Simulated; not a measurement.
MgCdS$_{2}$: single-point calculation

The run: single-point calculation of MgCdS$_{2}$ (P3m1, 4 atoms in the cell). Method and program: DFT, LDA, plane waves, PAW, no spin polarisation.

The structure was built on a prototype by a generator; it need not be a known phase. The geometry comes from this level: r2SCAN. It belongs to a series of runs on one base structure; here: drawn settings. Figures and captions count atoms from 1; the log counts them from 0 in places.

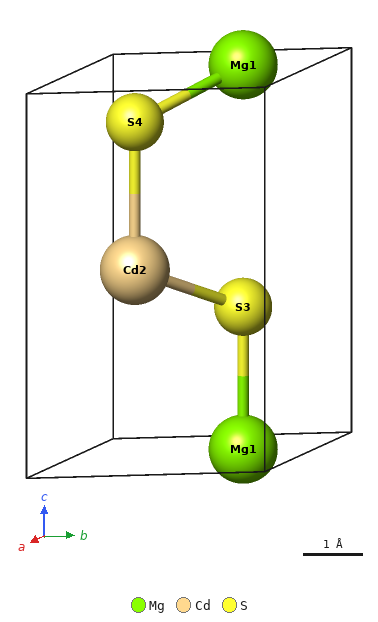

**Figure 1.** The input geometry (ball-and-stick view of the cell of the calculation, seen slightly off an axis; atoms are numbered from 1 in the order of the input). An atom can appear more than once, as a periodic image. Near neighbours in the periodic cell (some may lie outside the picture): Mg has 4 S at 2.45 to 2.47 Å; Cd has 4 S at 2.53 to 2.55 Å; S has 3 Cd at 2.53 Å and 1 Mg at 2.45 Å; S has 1 Cd at 2.55 Å and 3 Mg at 2.47 Å.

Input file:
```yaml
crystal:
  lattice:
    - [4.0933571942, 0.0, 0.0]
    - [-2.0466785971, 3.5449513169, 0.0]
    - [0.0, 0.0, 6.6261136954]
  atoms:
    - { symbol: Mg, position: [0.3333333333, 0.6666666667, -0.0043161597] }
    - { symbol: Cd, position: [0.6666666667, 0.3333333333, 0.5018966707] }
    - { symbol: S, position: [0.3333333333, 0.6666666667, 0.3660651245] }
    - { symbol: S, position: [0.6666666667, 0.3333333333, 0.8863543645] }
kpoints:
  mp_grid: { grid: [6, 6, 2] }
hamiltonian:
  xc: lda
scf:
  occupations: { method: fixed }
output:
  optics:
    e_range: [2, 20]
    de: 0.05
    sigma: 0.05
    scissors: 1.0
    scheme: fermi_dirac
    bands: scf
  write_density: true
  write_potential: true
  elf: true
  volumetric_format: npy
```

Run on 4 threads of Arm Neoverse V2, 24 GiB of memory available, shared host.

Launch command:
```bash
dft run input.yaml --threads 4 --pin off --max-ram 3686MiB --backend cpu --events-out ev --progress --plain --runs-dir out
```

The program's output:
```
Engine: dft, aarch64-unknown-linux-gnu
Pseudopotentials: kind: paw
Pseudopotential: Mg, paw, valence charge 10, recommended cutoff 420 eV (normal), Mg.paw
Pseudopotential: Cd, paw, valence charge 20, recommended cutoff 420 eV (normal), Cd.paw
Pseudopotential: S, paw, valence charge 6, recommended cutoff 420 eV (normal), S.paw
Functional definition: SPW92
  exchange = slater_x
  correlation = pw_c
Crystal: 4 atoms, lattice volume = 96.150 Å³
Basis set: ecut = 420 eV, 1835 PW (Γ)
Bands: 26, of which v1, the nominal top of the filled ones, is band 21 counted from 1 (20 counted from 0)
Symmetry: 6 space group operations
Space group: P3m1 (ITA 156), of the structure as read, at distance tolerance 4.6e-5 Å
k-points: 14 of 72 (time reversal used)
Non-local potential: Mg, projectors of the file, l = 0: 3, l = 1: 2, l = 2: 1
Non-local potential: Cd, projectors of the file, l = 0: 3, l = 1: 2, l = 2: 2, l = 3: 1
Non-local potential: S, projectors of the file, l = 0: 2, l = 1: 2, l = 2: 2
PAW form: soft (Blöchl's): semilocal exchange-correlation on the pseudo side does not see the compensation charge
PAW frozen core: Mg, regenerated for the run's functional, and the local potential with it (the file was generated under x = pbe(κ = 0.804, μ = 0.2195149727645171), c = pbe(β = 0.06672455060314922))
PAW frozen core: Cd, regenerated for the run's functional, and the local potential with it (the file was generated under x = pbe(κ = 0.804, μ = 0.2195149727645171), c = pbe(β = 0.06672455060314922))
PAW frozen core: S, regenerated for the run's functional, and the local potential with it (the file was generated under x = pbe(κ = 0.804, μ = 0.2195149727645171), c = pbe(β = 0.06672455060314922))
PAW one-centre angular grid: Mg, 110 points (default); XC on 64 Gauss nodes
PAW one-centre angular grid: Cd, 590 points (default); XC on 64 Gauss nodes
PAW one-centre angular grid: S, 110 points (default); XC on 64 Gauss nodes
Initial density: superposition of atomic densities (neutral atoms: chi_scale 0, normalization atom), corrected by the library's trained network
Initial wavefunctions: pseudopotential atomic-orbital guess
Functional: x = slater, c = lda
SCF iter   1: F=—  HF=-11762.622899 eV  |F-HF|=—  |Δ(HF+E_count)|=         —  Δρ=7.35e-3  dr2=5.09e-2  ethr=1.77e-3  ⟨swp⟩=4.9  Hψ=1336  notcnv=0  defer=40
preconditioner: auto → Resta (q_TF=auto, 2.377 Å⁻¹)  ε∞=4.2  [insulator: Δε(μ)=1.616 eV  Ē_g=10.753 eV  n_scr=22 (ndim 8)  ℏωp=19.3 eV  f_vac=0.084  ε∞_Penn≈4.2]
SCF iter   2: F=—  HF=-11762.607306 eV  |F-HF|=—  |Δ(HF+E_count)|=   1.56e-2  Δρ=3.09e-3  dr2=9.64e-3  ethr=1.21e-4  ⟨swp⟩=3.0  Hψ=783  notcnv=0  defer=42
SCF iter   3: F=—  HF=-11762.604370 eV  |F-HF|=—  |Δ(HF+E_count)|=   2.94e-3  Δρ=8.49e-4  dr2=6.76e-4  ethr=2.30e-5  ⟨swp⟩=2.0  Hψ=452  notcnv=0  defer=42
SCF iter   4: F=—  HF=-11762.604253 eV  |F-HF|=—  |Δ(HF+E_count)|=   1.17e-4  Δρ=2.55e-4  dr2=7.13e-5  ethr=1.61e-6  ⟨swp⟩=2.1  Hψ=472  notcnv=0  defer=42
SCF iter   5: F=—  HF=-11762.604249 eV  |F-HF|=—  |Δ(HF+E_count)|=   3.80e-6  Δρ=7.27e-5  dr2=6.74e-6  ethr=1.70e-7  ⟨swp⟩=2.1  Hψ=546  notcnv=0  defer=15
SCF iter   6: F=—  HF=-11762.604262 eV  |F-HF|=—  |Δ(HF+E_count)|=   1.21e-5  Δρ=1.88e-5  dr2=6.33e-7  ethr=1.61e-8  ⟨swp⟩=2.2  Hψ=561  notcnv=0  defer=15
SCF iter   7: F=—  HF=-11762.604248 eV  |F-HF|=—  |Δ(HF+E_count)|=   1.33e-5  Δρ=5.76e-6  dr2=4.61e-8  ethr=1.51e-9  ⟨swp⟩=2.0  Hψ=606  notcnv=0  defer=14
SCF iter   8: F=—  HF=-11762.604248 eV  |F-HF|=—  |Δ(HF+E_count)|=   8.76e-9  Δρ=1.05e-6  dr2=1.46e-9  ethr=1.10e-10  ⟨swp⟩=2.1  Hψ=512  notcnv=0  defer=14
SCF iter   9: F=—  HF=-11762.604248 eV  |F-HF|=—  |Δ(HF+E_count)|=  4.51e-10  Δρ=3.13e-7  dr2=1.41e-10  ethr=3.48e-12  ⟨swp⟩=2.0  Hψ=429  notcnv=0  defer=14
SCF iter  10: F=—  HF=-11762.604248 eV  |F-HF|=—  |Δ(HF+E_count)|=  1.27e-11  Δρ=1.18e-7  dr2=1.82e-11  ethr=1.00e-12  ⟨swp⟩=2.0  Hψ=573  notcnv=0  defer=14
SCF iter  11: F=-11762.604248 eV  HF=-11762.604248 eV  |F-HF|=0.00e0  |Δ(HF+E_count)|=  1.82e-12  Δρ=2.78e-8  dr2=1.04e-12  ethr=1.00e-12  ⟨swp⟩=7.9  Hψ=1342  notcnv=0
SCF 1 converged in 11 iterations: F = -11762.604248 eV  dr2 = 1.04e-12
  greatest PAW one-centre occupation: 1.000 electrons in one spin orbital (limit 2), on the Cd atom at site 1 (counted from 0), in its partial waves of l = 0
```

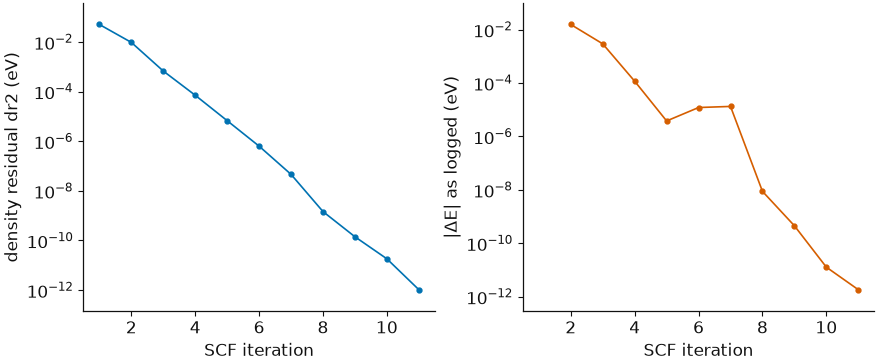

**Figure 2.** Convergence of the self-consistent field: density residual dr2 and size of the energy change against the SCF iteration. The residual falls at every step.

```
Optics k sum: 0 of 14 k-points
Optics k sum: 1 of 14 k-points
Optics k sum: 2 of 14 k-points
Optics k sum: 3 of 14 k-points
Optics k sum: 4 of 14 k-points
Optics k sum: 5 of 14 k-points
Optics k sum: 6 of 14 k-points
Optics k sum: 7 of 14 k-points
Optics k sum: 8 of 14 k-points
Optics k sum: 9 of 14 k-points
Optics k sum: 10 of 14 k-points
Optics k sum: 11 of 14 k-points
Optics k sum: 12 of 14 k-points
Optics k sum: 13 of 14 k-points
Optics k sum: 14 of 14 k-points
Optics k sum: 0 of 14 k-points
Optics k sum: 1 of 14 k-points
Optics k sum: 2 of 14 k-points
Optics k sum: 3 of 14 k-points
Optics k sum: 4 of 14 k-points
Optics k sum: 5 of 14 k-points
Optics k sum: 6 of 14 k-points
Optics k sum: 7 of 14 k-points
Optics k sum: 8 of 14 k-points
Optics k sum: 9 of 14 k-points
Optics k sum: 10 of 14 k-points
Optics k sum: 11 of 14 k-points
Optics k sum: 12 of 14 k-points
Optics k sum: 13 of 14 k-points
Optics k sum: 14 of 14 k-points
SCF converged after 11 iterations
Free energy (F): -11762.604248 eV
Harris-Foulkes:  -11762.604248 eV  (|F-HF|=0.00e0)
Internal energy: -11762.604248 eV  (E = F + TS)
E sigma→0 (E₀):  -11762.604248 eV
Fermi energy:    4.896138 eV
--- Per-component energies (eV) ---
  E_band       = -902.400252
  E_kinetic    = 795.601719
  E_local      = -6189.653068  (includes V_loc(G=0)·N_el)
  E_nonlocal   = 195.889767
  E_hartree    = 2655.716856
  E_xc         = -396.800372
  E_vxc        = -434.280564  (∫ρ·V_xc dr)
  E_paw        = -5356.551781  (= ΣΔE_a)
  E_vpaw       = -581.391844  (= ΣTr[D̂ρ^β])
  E_aug_tail   = 0.000013  (compensation charges beyond the density's cutoff)
  E_ewald      = -3468.030825
  E_core_change = 1.223443  (= ΣΔE_core)
  E_smearing   = -0.000000  (= −TS)
  E_closure    = -0.000000  (closes the sum)
  Σ components = -11762.604248   (vs F -11762.604248, Δ=0.00e0)
--- Band table (eV; the first three rows and the last of 14) ---
  k-point 0: bands = ["-95.9769", "-68.8558", "-57.1279", "-57.1279", "-57.1237", "-36.2879", "-36.2811", "-36.2811", "-7.0661", "-6.4619", "-2.5224", "-2.5224", "-2.1673", "-2.1295", "-2.1295", "0.8938", "3.9214", "3.9214", "4.6959", "4.8961", "4.8961", "6.6123", "8.4513", "11.5779", "11.5779", "11.8348"]
  k-point 1: bands = ["-95.9769", "-68.8558", "-57.1279", "-57.1279", "-57.1237", "-36.2879", "-36.2811", "-36.2811", "-6.8821", "-6.6606", "-2.5228", "-2.5228", "-2.3495", "-2.1310", "-2.1310", "1.9950", "3.0138", "4.0227", "4.0227", "4.7812", "4.7812", "7.9666", "8.7724", "10.9158", "11.6384", "11.6384"]
  k-point 2: bands = ["-95.9769", "-68.8557", "-57.1280", "-57.1279", "-57.1237", "-36.2878", "-36.2814", "-36.2812", "-6.9559", "-6.4079", "-2.4755", "-2.4669", "-2.1906", "-2.1260", "-2.0795", "1.0920", "3.1462", "3.7310", "3.7457", "4.5789", "4.7062", "7.6806", "9.2256", "10.9188", "11.6180", "11.9627"]
  k-point 13: bands = ["-95.9769", "-68.8557", "-57.1283", "-57.1283", "-57.1236", "-36.2877", "-36.2823", "-36.2820", "-6.5152", "-6.2180", "-2.3933", "-2.2028", "-2.1982", "-2.1494", "-1.6825", "0.9210", "1.7466", "2.4332", "2.6930", "3.8240", "4.0353", "9.0851", "9.9966", "10.4339", "11.0965", "11.7509"]
```

File rho_z.tsv:
```
# z_ang	rho[e/angstrom^3]
# format = dft-planar-average/11
# lattice	4.093357194	0.000000000	0.000000000
# lattice	-2.046678597	3.544951317	0.000000000
# lattice	0.000000000	0.000000000	6.626113695
# sites	4
# site	12	-0.000000000	2.363300878	-0.028599365
# site	48	2.046678597	1.181650439	3.325624403
# site	16	-0.000000000	2.363300878	2.425589135
# site	16	2.046678597	1.181650439	5.873084794
0.000000	1.054679e0
0.147247	8.263021e-1
0.294494	4.829169e-1
0.441741	2.207656e-1
0.588988	1.010499e-1
0.736235	6.580116e-2
0.883482	5.804282e-2
1.030729	6.069205e-2
1.177976	7.105489e-2
1.325223	8.917348e-2
1.472470	1.163398e-1
1.619717	1.532610e-1
1.766964	1.970317e-1
1.914211	2.400247e-1
2.061458	2.745806e-1
2.208705	3.020038e-1
2.355952	3.359924e-1
2.503199	3.993063e-1
2.650445	5.219689e-1
2.797692	7.309618e-1
2.944939	1.020175e0
3.092186	1.321035e0
3.239433	1.513302e0
3.386680	1.494104e0
3.533927	1.257299e0
3.681174	9.011775e-1
3.828421	5.564935e-1
3.975668	3.084111e-1
4.122915	1.696349e-1
4.270162	1.064248e-1
4.417409	8.197764e-2
4.564656	7.714208e-2
4.711903	8.517600e-2
4.859150	1.042842e-1
5.006397	1.344572e-1
5.153644	1.740843e-1
5.300891	2.169518e-1
5.448138	2.536442e-1
5.595385	2.784072e-1
5.742632	2.952865e-1
5.889879	3.164090e-1
6.037126	3.721404e-1
6.184373	5.208516e-1
6.331620	7.772013e-1
6.478867	1.018790e0
```

File v_z.tsv:
```
# z_ang	v_es[eV]	v_tot[eV]
# format = dft-planar-average/11
# xc	lda
# density_cutoff_ev	1680
# datasets	Mg=:simpson_from_first_knot:soft:shift=-2528677	Cd=:simpson_from_first_knot:soft:shift=-2331302	S=:simpson_from_first_knot:soft:shift=-1176600
# lattice	4.093357194	0.000000000	0.000000000
# lattice	-2.046678597	3.544951317	0.000000000
# lattice	0.000000000	0.000000000	6.626113695
# sites	4
# site	12	-0.000000000	2.363300878	-0.028599365
# site	48	2.046678597	1.181650439	3.325624403
# site	16	-0.000000000	2.363300878	2.425589135
# site	16	2.046678597	1.181650439	5.873084794
0.000000	-1.429333e0	-1.117775e1
0.147247	1.655962e-1	-8.963492e0
0.294494	2.083311e0	-6.335106e0
0.441741	4.114142e0	-3.572219e0
0.588988	5.883290e0	-1.146985e0
0.736235	7.181685e0	6.246689e-1
0.883482	8.072842e0	1.747313e0
1.030729	8.704429e0	2.389820e0
1.177976	9.100832e0	2.619291e0
1.325223	9.212919e0	2.414709e0
1.472470	8.971655e0	1.731414e0
1.619717	8.214655e0	4.396558e-1
1.766964	6.820323e0	-1.543155e0
1.914211	5.100287e0	-3.880422e0
2.061458	3.558138e0	-6.081890e0
2.208705	2.372573e0	-7.952891e0
2.355952	1.269475e0	-9.692980e0
2.503199	1.204694e-1	-1.135527e1
2.650445	-8.126093e-1	-1.264902e1
2.797692	-1.211396e0	-1.327919e1
2.944939	-9.154784e-1	-1.312221e1
3.092186	-1.278021e-1	-1.235492e1
3.239433	7.237838e-1	-1.132687e1
3.386680	1.461681e0	-1.017650e1
3.533927	2.242554e0	-8.764559e0
3.681174	3.148036e0	-7.068633e0
3.828421	4.160682e0	-5.180657e0
3.975668	5.309499e0	-3.145335e0
4.122915	6.580295e0	-1.063498e0
4.270162	7.806089e0	7.949528e-1
4.417409	8.684217e0	2.045192e0
4.564656	9.125873e0	2.576196e0
4.711903	9.243290e0	2.538799e0
4.859150	9.024300e0	1.979493e0
5.006397	8.369948e0	8.581148e-1
5.153644	7.101919e0	-9.466984e-1
5.300891	5.341588e0	-3.263679e0
5.448138	3.590021e0	-5.581620e0
5.595385	2.212113e0	-7.528988e0
5.742632	1.169290e0	-9.080572e0
5.889879	1.938396e-1	-1.042015e1
6.037126	-9.356166e-1	-1.171587e1
6.184373	-2.095286e0	-1.284273e1
6.331620	-2.768041e0	-1.332245e1
6.478867	-2.519524e0	-1.274602e1
```

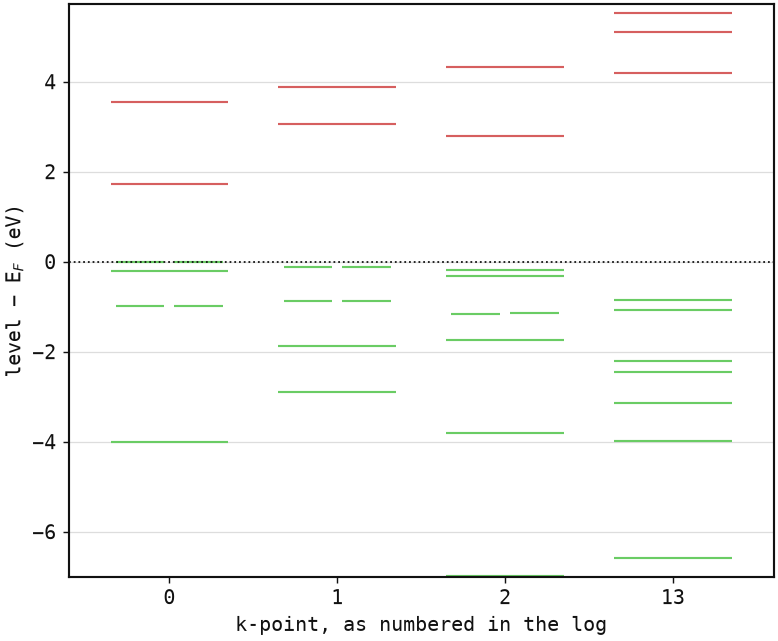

**Figure 3.** Kohn–Sham levels near the Fermi level (dotted) at the few k-points that the log prints; levels within 0.02 eV of each other stand side by side. Among these points the highest filled and lowest empty levels are 1.72 eV apart, which is the gap on the mesh.

Results in brief:

```tsv
quantity	value
outcome	converged
space group (tolerance 0.01 Å)	P3m1 (156)
electrons treated	42
free energy	−11762.6042 eV
Fermi energy	4.896 eV
gap on the k-point mesh	1.72 eV
wall time	15 s (CPU time 58 s)
peak memory	0.67 GiB
```

Remarks:

Settings chosen away from the usual ones: drawn settings.
